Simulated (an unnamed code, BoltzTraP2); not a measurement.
**Strain and the band edges of LiLaO2 (invented, alpha-NaFeO2 type)**

Aim: how do the band edges of LiLaO2 (invented, alpha-NaFeO2 type) move and split under small strains? The cell was relaxed beforehand at this level; its volume lies 21.3 % over that of the starting entry.

Calculated with the unnamed code; DFT PBE, scalar-relativistic, plane waves, PAW.

**1. Set-up**

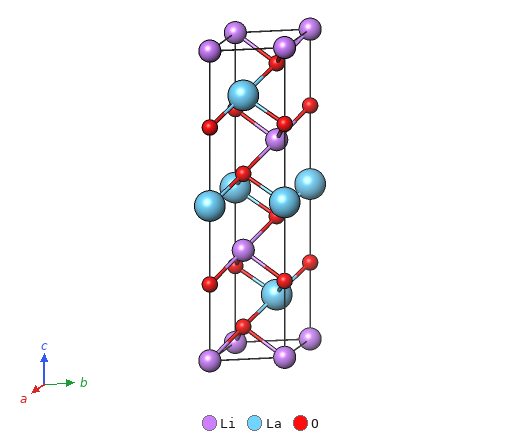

The cell as given, slightly off an axis (lithium purple, lanthanum blue, oxygen red). This picture shows the conventional cell, with its axes. Bonds to atoms that aren't drawn are left out. Some periodic images of atoms are drawn too.

**2. Tighter thresholds**

The runs that follow take small differences, which need a base closer to rest than an ordinary relaxation gives.

Contents of input.yaml:

```yaml
crystal:
  lattice:
    - [1.8197363868, 1.0506252928, 5.1127604222]
    - [-1.8197363868, 1.0506252928, 5.1127604222]
    - [0.0, -2.1012505856, 5.1127604222]
  atoms:
    - { symbol: Li, position: [1.0, 0.0, 0.0] }
    - { symbol: La, position: [0.5, 0.5, 0.5] }
    - { symbol: O, position: [0.2467073111, 0.2467073111, 0.2467073111] }
    - { symbol: O, position: [0.7532926889, 0.7532926889, 0.7532926889] }
kpoints:
  mp_grid: { grid: [9, 9, 9] }
hamiltonian:
  xc: pbe
scf:
  occupations: { method: fixed }
output:
  forces: true
  stress: true
  eigenvalues: true
relax:
  adjacent_minimum: "off"
  f_tol: 0.001
  max_steps: 60
  cell: { stress_tol: 0.01 }
```

On the command line:

```
dft run input.yaml --threads 2 --pin off --max-ram 5120MiB --backend cpu --events-out ev --progress --plain --runs-dir out
```

Numbers of over 12 decimals in the logs are rounded to 6 here.

The log of the run:

```text
[...]
cell:  # Å, volume = 58.6436 Å³
    - [1.819882, 1.050709, 5.111447]
    - [-1.819882, 1.050709, 5.111447]
    - [0, -2.101419, 5.111447]
  atoms:
    - { symbol: Li, position: [1.0, 0.0, 5.551115123125783e-17] }
    - { symbol: La, position: [0.5, 0.5, 0.5] }
    - { symbol: O, position: [0.246704, 0.246704, 0.246704] }
    - { symbol: O, position: [0.753296, 0.753296, 0.753296] }
[key lines of the parts left out:]
SCF converged after 6 iterations
Free energy (F): -7595.206820 eV
Fermi energy:    7.121213 eV
P = ⅓ Tr σ = -0.0010 GPa (-0.010 kbar)
```

The job ended after 6.7 s (2 threads of Arm Neoverse V2, shared host; peak memory 0.4 GiB).

Little changed from the start: no atom moved by 0.005 Å and no cell edge by 0.1 %.

Numbers from this step:

```yaml
free_energy: -7595.2068 eV
pressure: -0.001047 GPa
energy_per_atom: -1898.8017 eV
volume_per_atom: 14.66 Å³
vbm_k: 0.1111, 0.1111, -0.4444
cbm_k: 0, 0.4444, 0.4444
gap_on_the_ground_state_mesh: 4.143 eV
direct_gap_on_the_ground_state_mesh: 4.410 eV
```

**3. Curvature at the band edges**

Central differences along 13 directions give the curvature at each extremum. Two step lengths are used, which the caption names.

Contents of input.yaml:

```yaml
crystal:
  lattice:
    - [1.8198819584, 1.0507093386, 5.1114468042]
    - [-1.8198819584, 1.0507093386, 5.1114468042]
    - [0.0, -2.1014186772, 5.1114468042]
  atoms:
    - { symbol: Li, position: [1.0, 0.0, 0.0] }
    - { symbol: La, position: [0.5, 0.5, 0.5] }
    - { symbol: O, position: [0.2467036972, 0.2467036972, 0.2467036972] }
    - { symbol: O, position: [0.7532963028, 0.7532963028, 0.7532963028] }
kpoints:
  mp_grid: { grid: [9, 9, 9] }
hamiltonian:
  xc: pbe
scf:
  occupations: { method: gaussian, width: 0.01 }
  n_extra_bands: 10
output:
  eigenvalues: true
  eigenstates:
    kpoints:
      - [0.0, -0.5, -0.5]
      - [0.002317146, -0.502317146, -0.5]
      - [0.001337805, -0.498662195, -0.502675609]
      - [0.006508096, -0.493491904, -0.493491904]
      - [0.00258444, -0.500692499, -0.501891942]
      - [0.000692499, -0.50258444, -0.498108058]
      - [0.006240388, -0.49703655, -0.495398081]
      - [-0.00296345, -0.506240388, -0.504601919]
      [... 204 more points cut here ...]
checkpoint:
  read: start.run
  write: ck
  compress: false
  write_wavefunctions: false
  write_every: 100000
```

The log of the run:

```text
Warning: checkpoint.read: basis.xc_grid differs: saved 2, current 1 (points along each axis for each point of the dense box; where the key is left out runs that use forces, runs that use the stress, dielectric runs by a finite field, finite-displacement phonons, runs of phonons.displacement_patterns under a GGA or a meta-GGA, phonons by method: dfpt, dielectric runs by the response, runs on support functions, runs on [...]
[...]
--- Band table (eV; the first three rows and the last of 85) ---
  k-point 0: bands = [... 9 lower, 5.0042, 6.5235, 6.5235, 6.6265, 11.5699, 11.9366, 12.5878, 12.5878, ... 6 higher]
  k-point 1: bands = [... 9 lower, 5.1204, 6.2922, 6.5165, 6.6378, 11.7420, 11.9508, 12.5298, 12.5369, ... 6 higher]
  k-point 2: bands = [... 9 lower, 5.6067, 5.8015, 6.5678, 6.6040, 11.4687, 12.3987, 12.4439, 12.6025, ... 6 higher]
  k-point 84: bands = [... 9 lower, 5.5300, 5.7997, 6.3364, 6.4075, 11.7498, 12.5322, 12.5544, 12.6750, ... 6 higher]
[key lines of the parts left out:]
SCF converged after 6 iterations
Free energy (F): -7595.206861 eV
Fermi energy:    9.192514 eV
```

Wall time 5.3 s (2 threads); peak memory 0.39 GiB; 10 s of CPU time.

Numbers from this step:

```
free energy                     : -7595.2069 eV
gap                             : 4.084 eV
least direct gap at the extrema : 4.445 eV
```

Principal masses from central differences at 0.008 and 0.03 1/Å; none where several bands meet, where no mass tensor could be fitted or where the gap at the point is too small for a parabola. Band extrema:

```csv
band,point,k1,k2,k3,valleys in the zone,degeneracy,E - E_VBM (eV),direct gap there (eV),m1 (m_e),m2 (m_e),m3 (m_e),DOS mass of one valley (m_e),conductivity mass (m_e),non-parabolicity (1/eV)
conduction,F,0,-0.5,-0.5,3,1,4.084,4.65,1.29,1.77,4.34,2.14,1.91,-
conduction,Γ,0,0,0,1,1,4.41,4.943,0.453,0.453,1,0.59,0.554,-
valence,L,0,0,-0.5,3,1,0,4.445,0.505,1.59,3.34,1.39,1.03,-
valence,"(0,0.36,0.64)",0,0.3623,-0.3624,6,1,-0.1888,4.712,0.883,1.29,19.1,2.79,1.53,-
```

The refined gap is 4.084 eV, 59 meV under the value on the ground-state mesh, which misses an extremum. Spin–orbit coupling is left out, and with these heavy atoms it can move the edges and change the masses.

**4. Strained cell: uniform, +0.5 %**

Uniform scaling of the cell gives the volume potentials and the stiffness against it.

The cell differs from the one that the last finished run ended in (a 5.527 → 5.554 Å, b 5.527 → 5.554 Å, c 5.527 → 5.554 Å).

Contents of input.yaml:

```yaml
crystal:
  lattice:
    - [1.8289813682, 1.0559628853, 5.1370040382]
    - [-1.8289813682, 1.0559628853, 5.1370040382]
    - [0.0, -2.1119257706, 5.1370040382]
  atoms:
    - { symbol: Li, position: [1.0, 0.0, 0.0] }
    - { symbol: La, position: [0.5, 0.5, 0.5] }
    - { symbol: O, position: [0.2467036972, 0.2467036972, 0.2467036972] }
    - { symbol: O, position: [0.7532963028, 0.7532963028, 0.7532963028] }
kpoints:
  mp_grid: { grid: [6, 6, 6] }
hamiltonian:
  xc: pbe
scf:
  occupations: { method: gaussian, width: 0.01 }
  n_extra_bands: 7
output:
  forces: true
  stress: true
  eigenvalues: true
  eigenstates:
    kpoints:
      - [0.0, 0.5, 0.5]
      - [0.5, 0.0, 0.5]
      - [0.5, 0.5, 0.0]
      - [0.0, 0.0, 0.0]
      - [0.0, 0.0, 0.5]
      - [0.0, 0.5, 0.0]
      - [0.5, 0.0, 0.0]
  write_potential: true
  volumetric_format: npy
relax:
  adjacent_minimum: "off"
  f_tol: 0.002
  max_steps: 30
```

The log of the run:

```text
[...]
--- Relaxed structure (3 steps of the walk, 2 accepted, 0 SCFs on fresh bases) ---
  F+E_penalty+E_count = -7595.20363325 eV   max|allowed force component| = 9.252e-4 eV/Å
  atoms:
    - { symbol: Li, position: [1.0, 5.551115123125783e-17, 0.0] }
    - { symbol: La, position: [0.5, 0.5, 0.5] }
    - { symbol: O, position: [0.245956, 0.245956, 0.245956] }
    - { symbol: O, position: [0.754044, 0.754044, 0.754044] }
[key lines of the parts left out:]
SCF converged after 6 iterations
Free energy (F): -7595.203633 eV
Fermi energy:    9.040445 eV
P = ⅓ Tr σ = -1.0969 GPa (-10.969 kbar)
```

It took 3.5 s on 2 threads; peak memory 0.36 GiB.

Relaxation path:

```
step  energy less that of the first step (eV)  largest force component (eV/Å)
   1                                   0.0000                          0.1147
   2                                   0.0023                          0.1923
   3                                  -0.0013                          0.0009
```

Relaxation step 2 was tried and not accepted.

Forces are held to the 12 operations that the run works with; a distortion that breaks them can't arise in this run.

The atoms that moved most (Å):

```
atom     dx     dy      dz  length
  O4  0.000  0.000   0.012   0.012
  O3  0.000  0.000  -0.012   0.012
```

The relaxed structure:

```xyz
4
Lattice="1.8290 1.0560 5.1370 -1.8290 1.0560 5.1370 0.0000 -2.1119 5.1370" Properties=species:S:1:pos:R:3 pbc="T T T"
Li    1.8290    1.0560    5.1370
La    0.0000    0.0000    7.7055
O     0.0000    0.0000    3.7904
O     0.0000    0.0000   11.6206
```

From the run's Fermi level; bands 1 to 13 are filled. Levels at the listed points:

```
 k1   k2   k3  band 11 (eV)  band 12 (eV)  band 13 (eV)  band 14 (eV)  band 15 (eV)  band 16 (eV)
  0  0.5  0.5        -2.915        -2.616         -2.61         2.077         2.985          3.05
0.5    0  0.5        -2.915        -2.616         -2.61         2.077         2.985          3.05
0.5  0.5    0        -2.915        -2.616         -2.61         2.077         2.985          3.05
  0    0    0        -2.665        -2.665        -2.574         2.258         2.716         3.341
  0    0  0.5        -3.113        -2.295        -2.077          2.41         3.027         3.082
  0  0.5    0        -3.113        -2.295        -2.077          2.41         3.027         3.082
0.5    0    0        -3.113        -2.295        -2.077          2.41         3.027         3.082
```

The pressure is -1.10 GPa.

**5. Strained cell: uniform, -0.5 %**

The opposite sign, so that central differences cancel the even orders.

The cell differs from the one that the last finished run ended in (a 5.554 → 5.499 Å, b 5.554 → 5.499 Å, c 5.554 → 5.499 Å).

input.yaml: that of step 4 with these lines changed.

```diff
@@ -2,5 +2,5 @@
   lattice:
-    - [1.8289813682, 1.0559628853, 5.1370040382]
-    - [-1.8289813682, 1.0559628853, 5.1370040382]
-    - [0.0, -2.1119257706, 5.1370040382]
+    - [1.8107825486, 1.0454557919, 5.0858895701]
+    - [-1.8107825486, 1.0454557919, 5.0858895701]
+    - [0.0, -2.0909115838, 5.0858895701]
   atoms:
```

The log of the run:

```text
[...]
Crystal: 4 atoms, lattice volume = 57.768 Å³
Basis set: ecut = 420 eV, 1139 PW (Γ), FFT grids on a1−a2, a2, −a2+a3, exchange–correlation on 50×80×50 points (8 copies of the dense FFT grid, shifted against one another)
Bands: 20, of which v1, the nominal top of the filled ones, is band 13 counted from 1 (12 counted from 0)
Symmetry: 12 space group operations
[...]
--- Relaxed structure (4 steps of the walk, 3 accepted, 0 SCFs on fresh bases) ---
  F+E_penalty+E_count = -7595.20363454 eV   max|allowed force component| = 1.209e-3 eV/Å
  atoms:
    - { symbol: Li, position: [1.0, 0.0, 5.551115123125783e-17] }
    - { symbol: La, position: [0.5, 0.5, 0.5] }
    - { symbol: O, position: [0.247457, 0.247457, 0.247457] }
    - { symbol: O, position: [0.752543, 0.752543, 0.752543] }
[key lines of the parts left out:]
SCF converged after 2 iterations
Free energy (F): -7595.203635 eV
Fermi energy:    9.365283 eV
P = ⅓ Tr σ = 1.1614 GPa (11.614 kbar)
```

The job ended after 4.1 s (2 threads; peak memory 0.36 GiB; 7.8 s of CPU time).

The steps of the relaxation:

| step | energy less that of the first step (eV) | largest force component (eV/Å) |
| --- | --- | --- |
| 1 | 0.0000 | 0.1228 |
| 2 | 0.0017 | 0.1820 |
| 3 | -0.0014 | 0.0012 |
| 4 | -0.0014 | 0.0012 |

Relaxation step 2 was tried and not accepted.

The run keeps the 12 symmetry operations that it works with, so distortions that break them were not tested.

The atoms that moved most (Å):

```
atom     dx     dy      dz  length
  O3  0.000  0.000   0.011   0.011
  O4  0.000  0.000  -0.011   0.011
```

Final coordinates:

```xyz
4
Lattice="1.8108 1.0455 5.0859 -1.8108 1.0455 5.0859 0.0000 -2.0909 5.0859" Properties=species:S:1:pos:R:3 pbc="T T T"
Li    1.8108    1.0455    5.0859
La    0.0000    0.0000    7.6288
O     0.0000    0.0000    3.7756
O     0.0000    0.0000   11.4820
```

From the run's Fermi level; bands 1 to 13 are filled. Levels at the listed points:

```csv
k1,k2,k3,band 11 (eV),band 12 (eV),band 13 (eV),band 14 (eV),band 15 (eV),band 16 (eV)
0,0.5,0.5,-2.918,-2.634,-2.603,2.005,3.058,3.116
0.5,0,0.5,-2.918,-2.634,-2.603,2.005,3.058,3.116
0.5,0.5,0,-2.918,-2.634,-2.603,2.005,3.058,3.116
0,0,0,-2.689,-2.689,-2.574,2.482,2.754,3.432
0,0,0.5,-3.151,-2.276,-2.005,2.395,3.107,3.148
0,0.5,0,-3.151,-2.276,-2.005,2.395,3.107,3.148
0.5,0,0,-3.151,-2.276,-2.005,2.395,3.107,3.148
```

The pressure is 1.16 GPa.

From the first step to the last the energy fell by 0.001 eV, and the largest move was 0.011 Å (O3 and 1 other atom alike).

**6. Strained cell: along x, +0.5 %**

A stretch along x gives the potentials and stresses for that axis.

input.yaml: that of step 5 with these lines changed.

```diff
@@ -2,5 +2,5 @@
   lattice:
-    - [1.8107825486, 1.0454557919, 5.0858895701]
-    - [-1.8107825486, 1.0454557919, 5.0858895701]
-    - [0.0, -2.0909115838, 5.0858895701]
+    - [1.8289813682, 1.0507093386, 5.1114468042]
+    - [-1.8289813682, 1.0507093386, 5.1114468042]
+    - [0.0, -2.1014186772, 5.1114468042]
   atoms:
```

The log of the run:

```text
[...]
Crystal: 4 atoms, lattice volume = 58.937 Å³
Basis set: ecut = 420 eV, 1157 PW (Γ), FFT grids on a1−a2, a2, −a2+a3, exchange–correlation on 50×80×50 points (8 copies of the dense FFT grid, shifted against one another)
Bands: 20, of which v1, the nominal top of the filled ones, is band 13 counted from 1 (12 counted from 0)
Symmetry: 4 space group operations
[...]
--- Relaxed structure (4 steps of the walk, 3 accepted, 0 SCFs on fresh bases) ---
  F+E_penalty+E_count = -7595.20608687 eV   max|allowed force component| = 2.151e-4 eV/Å
  atoms:
    - { symbol: Li, position: [1.000000, 0.0, -5.551115123125783e-17] }
    - { symbol: La, position: [0.500000, 0.500000, 0.500000] }
    - { symbol: O, position: [0.245726, 0.245726, 0.247935] }
    - { symbol: O, position: [0.754274, 0.754274, 0.752065] }
[key lines of the parts left out:]
SCF converged after 5 iterations
Free energy (F): -7595.206087 eV
Fermi energy:    9.148294 eV
P = ⅓ Tr σ = -0.4586 GPa (-4.586 kbar)
```

Wall time 8 s (2 threads); peak memory 0.39 GiB; 16 s of CPU time.

Relaxation path:

```
step  energy less that of the first step (eV)  largest force component (eV/Å)
   1                                   0.0000                          0.0373
   2                                   0.0001                          0.0608
   3                                  -0.0002                          0.0074
   4                                  -0.0002                          0.0002
```

Relaxation step 2 was tried and not accepted.

The run keeps the 4 symmetry operations that it works with, so distortions that break them were not tested.

Final coordinates:

```xyz
4
Lattice="1.8290 1.0507 5.1114 -1.8290 1.0507 5.1114 0.0000 -2.1014 5.1114" Properties=species:S:1:pos:R:3 pbc="T T T"
Li    1.8290    1.0507    5.1114
La    0.0000    0.0000    7.6672
O     0.0000   -0.0046    3.7793
O     0.0000    0.0046   11.5550
```

From the run's Fermi level; bands 1 to 13 are filled. Levels at the listed points:

```
 k1   k2   k3  band 11 (eV)  band 12 (eV)  band 13 (eV)  band 14 (eV)  band 15 (eV)  band 16 (eV)
  0  0.5  0.5        -2.919        -2.625        -2.606         2.054         3.003         3.073
0.5    0  0.5        -2.919        -2.625        -2.606         2.054         3.003         3.073
0.5  0.5    0        -2.916        -2.623        -2.603         2.074         3.012         3.064
  0    0    0        -2.673        -2.672        -2.567         2.328         2.728         3.367
  0    0  0.5         -3.12        -2.284        -2.054         2.421         3.057         3.097
  0  0.5    0        -3.127        -2.291        -2.057         2.407         3.047         3.106
0.5    0    0        -3.127        -2.291        -2.057         2.407         3.047         3.106
```

First to last step the energy falls by 0.000 eV; the largest move, 0.006 Å, is that of O4 and 1 other atom alike.

**7. Strained cell: along x, -0.5 %**

The same strain reversed: the difference of the two runs gives the linear term.

input.yaml: that of step 6 with these lines changed.

```diff
@@ -2,4 +2,4 @@
   lattice:
-    - [1.8289813682, 1.0507093386, 5.1114468042]
-    - [-1.8289813682, 1.0507093386, 5.1114468042]
+    - [1.8107825486, 1.0507093386, 5.1114468042]
+    - [-1.8107825486, 1.0507093386, 5.1114468042]
     - [0.0, -2.1014186772, 5.1114468042]
```

The log of the run:

```text
[...]
Crystal: 4 atoms, lattice volume = 58.350 Å³
Basis set: ecut = 420 eV, 1153 PW (Γ), FFT grids on a1−a2, a2, −a2+a3, exchange–correlation on 50×80×50 points (8 copies of the dense FFT grid, shifted against one another)
Bands: 20, of which v1, the nominal top of the filled ones, is band 13 counted from 1 (12 counted from 0)
Symmetry: 4 space group operations
[...]
--- Relaxed structure (4 steps of the walk, 3 accepted, 0 SCFs on fresh bases) ---
  F+E_penalty+E_count = -7595.20610769 eV   max|allowed force component| = 3.145e-4 eV/Å
  atoms:
    - { symbol: Li, position: [1.0, 1.1102230246251565e-16, 0.0] }
    - { symbol: La, position: [0.5, 0.5, 0.5] }
    - { symbol: O, position: [0.247737, 0.247737, 0.245397] }
    - { symbol: O, position: [0.752263, 0.752263, 0.754603] }
[key lines of the parts left out:]
SCF converged after 5 iterations
Free energy (F): -7595.206108 eV
Fermi energy:    9.244330 eV
P = ⅓ Tr σ = 0.4562 GPa (4.562 kbar)
```

Elapsed: 7.8 s, on 2 threads; peak memory 0.39 GiB.

The steps of the relaxation:

```csv
step,energy less that of the first step (eV),largest force component (eV/Å)
1,0.0000,0.0408
2,0.0001,0.0623
3,-0.0003,0.0080
4,-0.0003,0.0003
```

Relaxation step 2 was tried and not accepted.

The run keeps the 4 symmetry operations that it works with, so distortions that break them were not tested.

The relaxed structure:

```cif
data_structure
_symmetry_space_group_name_H-M 'P 1'
_symmetry_Int_Tables_number 1
_cell_length_a 5.5236
_cell_length_b 5.5236
_cell_length_c 5.5266
_cell_angle_alpha 38.413
_cell_angle_beta 38.413
_cell_angle_gamma 38.274
_cell_volume 58.35
loop_
_atom_site_label
_atom_site_type_symbol
_atom_site_fract_x
_atom_site_fract_y
_atom_site_fract_z
_atom_site_occupancy
Li1 Li 0.00000 0.00000 0.00000 1
La2 La 0.50000 0.50000 0.50000 1
O3 O 0.24774 0.24774 0.24540 1
O4 O 0.75226 0.75226 0.75460 1
```

From the run's Fermi level; bands 1 to 13 are filled. Levels at the listed points:

```
 k1   k2   k3  band 11 (eV)  band 12 (eV)  band 13 (eV)  band 14 (eV)  band 15 (eV)  band 16 (eV)
  0  0.5  0.5        -2.904        -2.617        -2.597         2.039          3.05         3.102
0.5    0  0.5        -2.904        -2.617        -2.597         2.039          3.05         3.102
0.5  0.5    0        -2.906        -2.616        -2.601         2.017          3.04         3.111
  0    0    0        -2.673        -2.673         -2.57          2.42         2.752         3.414
  0    0  0.5        -3.134        -2.277        -2.018         2.392         3.086         3.143
  0  0.5    0        -3.127        -2.271        -2.017         2.408         3.097         3.134
0.5    0    0        -3.127        -2.271        -2.017         2.408         3.097         3.134
```

First to last step the energy falls by 0.000 eV; the largest move, 0.006 Å, is that of O3 and 1 other atom alike.

(Continued in part 2 of 2.)

[Launcher and loader lines and one remark on files are left out of these logs.]

[Logs are printed without paths, hosts, clocks, repeated set-up lines and the standing remarks that a program may print on its own settings, such as how far it seeks lower states.]

[Hosts, paths, dates, database ids (printed as entryN), source tags and the programs' standing remarks are cut or masked in the printed files.]
